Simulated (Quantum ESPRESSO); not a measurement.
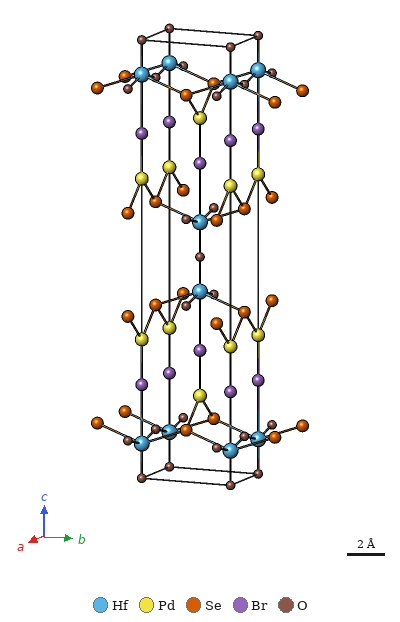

Figure 1. The structure as given in the input (ball-and-stick view of the cell 2 times as large as that of the calculation, set on its symmetry axes, seen slightly off an axis; bonded neighbours outside the cell are drawn too). An atom can appear more than once, as a periodic image.

# Run report: Hf2Pd2Se2Br2O3, relaxation of cell and atoms (part 1 of 2)

System: Hf2Pd2Se2Br2O3 (Immm, 11 atoms in the cell).
Method: Kohn-Sham DFT of a periodic cell, PBEsol, SSSP 1.3 efficiency PBE (Quantum ESPRESSO 7.5).

The structure was built on a prototype by a generator; it need not be a known phase. The run did not end well.

## Output
```
This program is part of the open-source Quantum ESPRESSO suite
     for quantum simulation of materials; please cite
         "P. Giannozzi et al., J. Phys.:Condens. Matter 21 395502 (2009);
         "P. Giannozzi et al., J. Phys.:Condens. Matter 29 465901 (2017);
         "P. Giannozzi et al., J. Chem. Phys. 152 154105 (2020);
          URL
     in publications or presentations arising from this work. More details at

     file O.pbe-n-kjpaw_psl.0.1.UPF: wavefunction(s)  2P renormalized

     IMPORTANT: XC functional enforced from input :
     Exchange-correlation= PBESOL
                           (   1   4  10   8   0   0   0)
     Any further DFT definition will be discarded
     Please, verify this is what you really want

     Message from routine setup:
     using ibrav=0 with symmetry is DISCOURAGED, use correct ibrav instead

     K-points division:     npool     =       2
     Subspace diagonalization in iterative solution of the eigenvalue problem:
     a serial algorithm will be used

     --------------------
     sticks:   dense  smooth     PW     G-vecs:    dense   smooth      PW
     Min        5037    2750    825               130632    52667    8685
     Max        5038    2751    826               130633    52668    8686
     Sum       10075    5501   1651               261265   105335   17371

     Using Slab Decomposition

     bravais-lattice index     =            0
     lattice parameter (alat)  =      24.0243  a.u.
     unit-cell volume          =    1676.6546 (a.u.)^3
     number of atoms/cell      =           11
     number of atomic types    =            5
     number of electrons       =       104.00
     number of Kohn-Sham states=           67
     kinetic-energy cutoff     =      60.0000  Ry
     charge density cutoff     =     440.0000  Ry
     scf convergence threshold =      2.2E-09
     mixing beta               =       0.5000
     number of iterations used =            8  plain     mixing
     energy convergence thresh.=      1.0E-05
     force convergence thresh. =      4.0E-04
     press convergence thresh. =      3.0E-01
     Exchange-correlation= PBESOL
                           (   1   4  10   8   0   0   0)
     nstep                     =           40

     celldm(1)=  24.024300  celldm(2)=   0.000000  celldm(3)=   0.000000
     celldm(4)=   0.000000  celldm(5)=   0.000000  celldm(6)=   0.000000

     crystal axes: (cart. coord. in units of alat)
               a(1) = (  -0.148844   0.210186   0.966265 )
               a(2) = (   0.148844  -0.210186   0.966265 )
               a(3) = (   0.148844   0.210186  -0.966265 )

     reciprocal axes: (cart. coord. in units 2 pi/alat)
               b(1) = (  0.000000  2.378844  0.517457 )
               b(2) = (  3.359223 -0.000000  0.517457 )
               b(3) = (  3.359223  2.378844  0.000000 )

     PseudoPot. # 1 for Hf read from file:
     Hf-sp.oncvpsp.upf
     Pseudo is Norm-conserving + core correction, Zval = 12.0
     Generated using ONCVPSP code by D. R. Hamann
     Using radial grid of 1656 points,  8 beta functions with:
                l(1) =   0
                l(2) =   0
                l(3) =   1
                l(4) =   1
                l(5) =   2
                l(6) =   2
                l(7) =   3
                l(8) =   3

     PseudoPot. # 2 for Pd read from file:
     Pd_ONCV_PBE-1.0.oncvpsp.upf
     Pseudo is Norm-conserving, Zval = 18.0
     Generated using ONCVPSP code by D. R. Hamann
     Using radial grid of 1410 points,  6 beta functions with:
                l(1) =   0
                l(2) =   0
                l(3) =   1
                l(4) =   1
                l(5) =   2
                l(6) =   2

     PseudoPot. # 3 for Se read from file:
     Se_pbe_v1.uspp.F.UPF
     Pseudo is Ultrasoft + core correction, Zval =  6.0
     Generated by new atomic code, or converted to UPF format
     Using radial grid of  877 points,  6 beta functions with:
                l(1) =   0
                l(2) =   0
                l(3) =   1
                l(4) =   1
                l(5) =   2
                l(6) =   2
     Q(r) pseudized with  8 coefficients,  rinner =    1.300   1.300   1.300
                                                       1.300   1.300

     PseudoPot. # 4 for Br read from file:
     br_pbe_v1.4.uspp.F.UPF
     Pseudo is Ultrasoft + core correction, Zval =  7.0
     Generated by new atomic code, or converted to UPF format
     Using radial grid of  879 points,  6 beta functions with:
                l(1) =   0
                l(2) =   0
                l(3) =   1
                l(4) =   1
                l(5) =   2
                l(6) =   2
     Q(r) pseudized with  8 coefficients,  rinner =    1.100   1.100   1.100
                                                       1.100   1.100

     PseudoPot. # 5 for O  read from file:
     O.pbe-n-kjpaw_psl.0.1.UPF
     Pseudo is Projector augmented-wave + core cor, Zval =  6.0
     Generated using "atomic" code by A. Dal Corso  v.5.0.99 svn rev. 10869
     Shape of augmentation charge: BESSEL
     Using radial grid of 1095 points,  4 beta functions with:
                l(1) =   0
                l(2) =   0
                l(3) =   1
                l(4) =   1
     Q(r) pseudized with 0 coefficients

     atomic species   valence    mass     pseudopotential
     Hf               12.00   178.49000     Hf( 1.00)
     Pd               18.00   106.42000     Pd( 1.00)
     Se                6.00    78.97100     Se( 1.00)
     Br                7.00    79.90400     Br( 1.00)
     O                 6.00    15.99900     O ( 1.00)

      8 Sym. Ops., with inversion, found

   Cartesian axes

     site n.     atom                  positions (alat units)
         1        Hf     tau(   1) = (   0.0000000   0.0000000   1.7797627  )
         2        Hf     tau(   2) = (  -0.0000000   0.0000000   0.1527664  )
         3        Pd     tau(   3) = (  -0.0000000  -0.0000000   1.3205358  )
         4        Pd     tau(   4) = (  -0.0000000   0.0000000   0.6119933  )
         5        Se     tau(   5) = (   0.0000000   0.2101861   0.2275940  )
         6        Se     tau(   6) = (   0.1488440   0.0000000   0.7386706  )
         7        Br     tau(   7) = (   0.0000000  -0.0000000   1.5201275  )
         8        Br     tau(   8) = (  -0.0000000   0.0000000   0.4124017  )
         9        O      tau(   9) = (   0.0000000   0.2101861   0.7753500  )
        10        O      tau(  10) = (   0.1488440   0.0000000   0.1909146  )
        11        O      tau(  11) = (   0.0000000   0.0000000   0.0000000  )

     number of k points=    27  Fermi-Dirac smearing, width (Ry)=  0.0037
                       cart. coord. in units 2pi/alat
        k(    1) = (   0.0000000   0.0000000   0.0000000), wk =   0.0160000
        k(    2) = (   0.6718445   0.4757688   0.0000000), wk =   0.0640000
        k(    3) = (   1.3436890   0.9515375   0.0000000), wk =   0.0640000
        k(    4) = (   0.6718445  -0.0000000   0.1034913), wk =   0.0640000
        k(    5) = (   1.3436890   0.4757688   0.1034913), wk =   0.1280000
        k(    6) = (   2.0155335   0.9515375   0.1034913), wk =   0.1280000
        k(    7) = (  -0.6718445  -0.9515375   0.1034913), wk =   0.1280000
        k(    8) = (   0.0000000  -0.4757688   0.1034913), wk =   0.0640000
        k(    9) = (   1.3436890  -0.0000000   0.2069826), wk =   0.0640000
        k(   10) = (   2.0155335   0.4757688   0.2069826), wk =   0.1280000
        k(   11) = (   2.6873780   0.9515375   0.2069826), wk =   0.1280000
        k(   12) = (   0.0000000  -0.9515375   0.2069826), wk =   0.0640000
        k(   13) = (   0.6718445  -0.4757688   0.2069826), wk =   0.1280000
        k(   14) = (   1.3436890   0.9515375   0.2069826), wk =   0.1280000
        k(   15) = (   0.0000000   0.0000000   0.2069826), wk =   0.0320000
        k(   16) = (   0.0000000  -0.4757688   0.3104740), wk =   0.0640000
        k(   17) = (   0.6718445   0.0000000   0.3104740), wk =   0.0640000
        k(   18) = (  -0.0000000   1.4273063  -0.1034913), wk =   0.0640000
        k(   19) = (  -2.6873780  -0.4757688  -0.1034913), wk =   0.1280000
        k(   20) = (  -2.0155335   0.0000000  -0.1034913), wk =   0.0640000
        k(   21) = (   0.0000000   0.9515375   0.0000000), wk =   0.0320000
        k(   22) = (   0.6718445   1.4273063   0.0000000), wk =   0.0640000
        k(   23) = (  -2.0155335  -0.4757688   0.0000000), wk =   0.0640000
        k(   24) = (  -1.3436890   0.0000000   0.0000000), wk =   0.0320000
        k(   25) = (   0.0000000  -0.0000000   0.4139653), wk =   0.0320000
        k(   26) = (  -0.0000000   1.9030750  -0.0000000), wk =   0.0320000
        k(   27) = (  -2.6873780  -0.0000000  -0.0000000), wk =   0.0320000

     Dense  grid:   261265 G-vectors     FFT dimensions: ( 162, 162, 162)

     Smooth grid:   105335 G-vectors     FFT dimensions: ( 120, 120, 120)

     Initial potential from superposition of free atoms

     starting charge     103.9954, renormalised to     104.0000
     Starting wfcs are   68 randomized atomic wfcs
     Checking if some PAW data can be deallocated...

     Self-consistent Calculation

     iteration #  1     ecut=    60.00 Ry     beta= 0.50
     Davidson diagonalization with overlap
     ethr =  1.00E-02,  avg # of iterations =  5.4

     total energy              =   -1033.69941819 Ry
     estimated scf accuracy    <       2.87447914 Ry

     iteration #  2     ecut=    60.00 Ry     beta= 0.50
     Davidson diagonalization with overlap
     ethr =  2.76E-03,  avg # of iterations =  3.3

     total energy              =   -1032.03659582 Ry
     estimated scf accuracy    <      17.35241528 Ry

     iteration #  3     ecut=    60.00 Ry     beta= 0.50
     Davidson diagonalization with overlap
     ethr =  2.76E-03,  avg # of iterations =  3.7

     total energy              =   -1033.87175339 Ry
     estimated scf accuracy    <      12.10263480 Ry

     iteration #  4     ecut=    60.00 Ry     beta= 0.50
     Davidson diagonalization with overlap
     ethr =  2.76E-03,  avg # of iterations =  2.1

     total energy              =   -1034.96283745 Ry
     estimated scf accuracy    <       0.37222837 Ry

     iteration #  5     ecut=    60.00 Ry     beta= 0.50
     Davidson diagonalization with overlap
     ethr =  3.58E-04,  avg # of iterations =  5.1

     total energy              =   -1034.94946669 Ry
     estimated scf accuracy    <       0.14172487 Ry

     iteration #  6     ecut=    60.00 Ry     beta= 0.50
     Davidson diagonalization with overlap
     ethr =  1.36E-04,  avg # of iterations =  4.6

     total energy              =   -1034.94510006 Ry
     estimated scf accuracy    <       0.04766458 Ry

     iteration #  7     ecut=    60.00 Ry     beta= 0.50
     Davidson diagonalization with overlap
     ethr =  4.58E-05,  avg # of iterations =  7.0

     total energy              =   -1034.94995906 Ry
     estimated scf accuracy    <       0.00834018 Ry

     iteration #  8     ecut=    60.00 Ry     beta= 0.50
     Davidson diagonalization with overlap
     ethr =  8.02E-06,  avg # of iterations =  5.6

     total energy              =   -1034.95099252 Ry
     estimated scf accuracy    <       0.00205197 Ry

     iteration #  9     ecut=    60.00 Ry     beta= 0.50
     Davidson diagonalization with overlap
     ethr =  1.97E-06,  avg # of iterations =  5.6

     total energy              =   -1034.95097871 Ry
     estimated scf accuracy    <       0.00072164 Ry

     iteration # 10     ecut=    60.00 Ry     beta= 0.50
     Davidson diagonalization with overlap
     ethr =  6.94E-07,  avg # of iterations =  2.0

     total energy              =   -1034.95099405 Ry
     estimated scf accuracy    <       0.00013163 Ry

[... 45 further cycles ...]
     iteration #  2     ecut=    60.00 Ry     beta= 0.50
     Davidson diagonalization with overlap
     ethr =  2.28E-07,  avg # of iterations =  2.4

     total energy              =   -1034.96172437 Ry
     estimated scf accuracy    <       0.00040722 Ry

     iteration #  3     ecut=    60.00 Ry     beta= 0.50
     Davidson diagonalization with overlap
     ethr =  2.28E-07,  avg # of iterations =  2.0

     total energy              =   -1034.96178377 Ry
     estimated scf accuracy    <       0.00011386 Ry

     iteration #  4     ecut=    60.00 Ry     beta= 0.50
     Davidson diagonalization with overlap
     ethr =  1.09E-07,  avg # of iterations =  2.0

     total energy              =   -1034.96179922 Ry
     estimated scf accuracy    <       0.00001446 Ry

     iteration #  5     ecut=    60.00 Ry     beta= 0.50
     Davidson diagonalization with overlap
     ethr =  1.39E-08,  avg # of iterations =  2.0

     total energy              =   -1034.96180153 Ry
     estimated scf accuracy    <       0.00000174 Ry

     iteration #  6     ecut=    60.00 Ry     beta= 0.50
     Davidson diagonalization with overlap
     ethr =  1.67E-09,  avg # of iterations =  2.3

     total energy              =   -1034.96180194 Ry
     estimated scf accuracy    <       0.00000028 Ry

     iteration #  7     ecut=    60.00 Ry     beta= 0.50
     Davidson diagonalization with overlap
     ethr =  2.66E-10,  avg # of iterations =  5.0

     total energy              =   -1034.96180202 Ry
     estimated scf accuracy    <       0.00000002 Ry

     iteration #  8     ecut=    60.00 Ry     beta= 0.50
     Davidson diagonalization with overlap
     ethr =  1.82E-11,  avg # of iterations =  2.5

     total energy              =   -1034.96180202 Ry
     estimated scf accuracy    <          1.5E-09 Ry

     iteration #  9     ecut=    60.00 Ry     beta= 0.50
     Davidson diagonalization with overlap
     ethr =  1.48E-12,  avg # of iterations =  3.7

     total energy              =   -1034.96180202 Ry
     estimated scf accuracy    <          4.2E-10 Ry

     iteration # 10     ecut=    60.00 Ry     beta= 0.50
     Davidson diagonalization with overlap
     ethr =  4.04E-13,  avg # of iterations =  2.5

     End of self-consistent calculation

          k = 0.0000 0.0000 0.0000 ( 13249 PWs)   bands (ev):

   -76.9082 -76.9081 -54.4100 -54.4089 -42.8117 -42.8114 -42.6770 -42.6769
   -42.0724 -42.0723 -23.5220 -23.3510 -23.2755 -23.2699 -23.2143 -23.2092
   -10.9797 -10.8205 -10.4203  -7.7448  -7.1842  -6.0721  -6.0212   1.8333
     2.2958   2.5501   2.5704   2.6101   2.9500   3.0266   3.0784   3.2817
     3.3018   3.3119   3.3729   3.9578   3.9750   4.2815   4.8233   5.2132
     5.4366   5.4776   5.4889   5.5008   5.6514   5.8231   6.0159   6.2775
     6.3972   6.4876   6.5781   6.8132   8.0243   8.3345   9.6134   9.8180
     9.8842  10.2788  10.7801  11.4107  11.7789  11.8150  12.4153  12.5650
    12.6922  13.3076  13.9450

          k = 0.6810 0.4868 0.0000 ( 13147 PWs)   bands (ev):

   -76.9081 -76.9081 -54.4088 -54.4077 -42.8114 -42.8112 -42.6792 -42.6792
   -42.0723 -42.0722 -23.5177 -23.3627 -23.3312 -23.3100 -23.2726 -23.2670
   -10.6844 -10.3074 -10.1904  -7.5660  -7.1845  -5.9574  -5.9171   1.8130
     2.1395   2.1909   2.3998   2.6256   2.6796   2.7526   2.9271   3.2062
     3.3183   3.4342   3.4651   3.8231   4.1104   4.2466   4.6023   4.6285
     4.7331   4.9908   5.1039   5.4249   5.6647   5.8288   5.9325   5.9368
     6.0183   6.4833   6.6501   7.0647   7.3374   7.7973   9.6008  10.2210
    10.9774  10.9871  11.2114  11.3679  11.6199  12.0581  12.5710  12.9483
    13.0397  13.5056  13.7572

          k = 1.3621 0.9735 0.0000 ( 13161 PWs)   bands (ev):

   -76.9080 -76.9080 -54.4068 -54.4057 -42.8108 -42.8108 -42.6829 -42.6829
   -42.0720 -42.0720 -23.5270 -23.5145 -23.4944 -23.3308 -23.2677 -23.2621
   -10.5539  -9.3951  -9.3904  -7.2634  -7.2065  -5.7262  -5.7200   1.4750
     1.5176   1.8797   1.8851   2.0925   2.5768   2.8830   2.9053   3.0700
     3.1294   3.2275   3.4279   3.5919   3.9142   3.9756   4.0748   4.5456
     4.5555   4.6522   5.0872   5.4027   5.4507   5.5892   5.7262   5.8268
     5.8483   5.9568   6.3967   6.6504   7.1913   7.2594   9.5786  10.5721
    10.6580  11.0409  11.5583  11.6902  11.8980  12.4287  12.8370  12.9160
    13.3328  13.4219  13.6431

          k = 0.6810 0.0000 0.1050 ( 13150 PWs)   bands (ev):

   -76.9081 -76.9081 -54.4088 -54.4077 -42.8114 -42.8112 -42.6792 -42.6792
   -42.0723 -42.0722 -23.5178 -23.3628 -23.3312 -23.3101 -23.2711 -23.2655
   -10.6868 -10.3107 -10.1919  -7.6209  -7.1565  -5.9734  -5.9326   1.8745
     2.1154   2.3584   2.4436   2.6024   2.6571   2.8113   3.0354   3.2871
     3.3151   3.3526   3.4032   3.5345   4.1213   4.3599   4.6378   4.7354
     4.7952   4.8531   4.9568   5.4378   5.7786   5.9267   5.9333   6.0254
     6.3124   6.4961   6.5197   6.9453   7.2004   7.7100  10.1821  10.3268
    10.7630  10.9972  11.0159  11.2903  11.9322  12.0311  12.1883  12.3675
    12.8550  13.4422  13.4831

          k = 1.3621 0.4868 0.1050 ( 13172 PWs)   bands (ev):

   -76.9080 -76.9080 -54.4068 -54.4057 -42.8109 -42.8108 -42.6829 -42.6829
   -42.0720 -42.0720 -23.5271 -23.5146 -23.4945 -23.3309 -23.2654 -23.2598
   -10.5554  -9.3979  -9.3932  -7.3281  -7.1783  -5.7786  -5.7628   1.5509
     1.6137   1.9775   2.1280   2.2759   2.7149   2.8437   2.8695   3.0672
     3.1177   3.2774   3.3913   3.4635   3.7282   3.8429   4.2517   4.3058
     4.3164   4.7272   4.8976   5.2833   5.4215   5.5284   5.6817   5.9016
     6.0635   6.1744   6.7020   6.7847   7.1379   7.2499   9.7784  10.5676
    11.0596  11.3052  11.6234  11.8225  11.9380  12.0714  12.3631  12.5421
    12.9807  13.4019  13.7078

          k = 2.0431 0.9735 0.1050 ( 13163 PWs)   bands (ev):

   -76.9080 -76.9080 -54.4068 -54.4057 -42.8108 -42.8108 -42.6829 -42.6829
   -42.0720 -42.0720 -23.5270 -23.5145 -23.4944 -23.3308 -23.2677 -23.2621
   -10.5539  -9.3952  -9.3903  -7.2656  -7.2043  -5.7271  -5.7190   1.4180
     1.5704   1.8735   1.9273   2.0736   2.5358   2.8958   2.9973   3.0313
     3.1162   3.1563   3.4741   3.5959   3.8877   3.9676   4.1734   4.4993
     4.5466   4.5517   5.2768   5.4039   5.4420   5.4969   5.7284   5.8313
     5.8414   5.9529   6.4066   6.6378   7.2054   7.2521   9.5772  10.4540
    10.8417  11.0539  11.3875  11.6449  11.8889  12.5731  12.7635  13.0438
    13.3165  13.5884  13.7518

          k =-0.6810-0.9735 0.1050 ( 13134 PWs)   bands (ev):

   -76.9081 -76.9081 -54.4088 -54.4076 -42.8113 -42.8113 -42.6792 -42.6792
   -42.0723 -42.0722 -23.5175 -23.3626 -23.3311 -23.3099 -23.2750 -23.2694
   -10.6806 -10.3024 -10.1877  -7.4291  -7.2801  -5.9197  -5.9008   1.6594
     2.0716   2.1944   2.4901   2.5818   2.6340   2.6708   2.8630   3.0456
     3.2779   3.6333   3.6735   4.0746   4.1809   4.2009   4.2618   4.4251
     4.7909   4.8120   5.0380   5.2848   5.5823   5.6155   6.0224   6.0598
     6.2033   6.3495   6.9385   7.0234   7.4890   7.5779   9.6171  10.4042
    10.8853  11.0503  11.3027  11.4898  11.6909  12.1221  12.9134  13.0398
    13.2554  13.5500  13.6016

          k = 0.0000-0.4868 0.1050 ( 13166 PWs)   bands (ev):
```

Time and hardware: the PBEsol cell relaxation behind this (11 atoms in its input) was stopped at its time limit after 83 min of wall time on 4 MPI ranks of Arm Neoverse V1. Command: `OMP_NUM_THREADS=1 mpirun -n 4 pw.x -nk 2 -in pw.in > pw.out`. The host was shared with other jobs, which can slow a run.
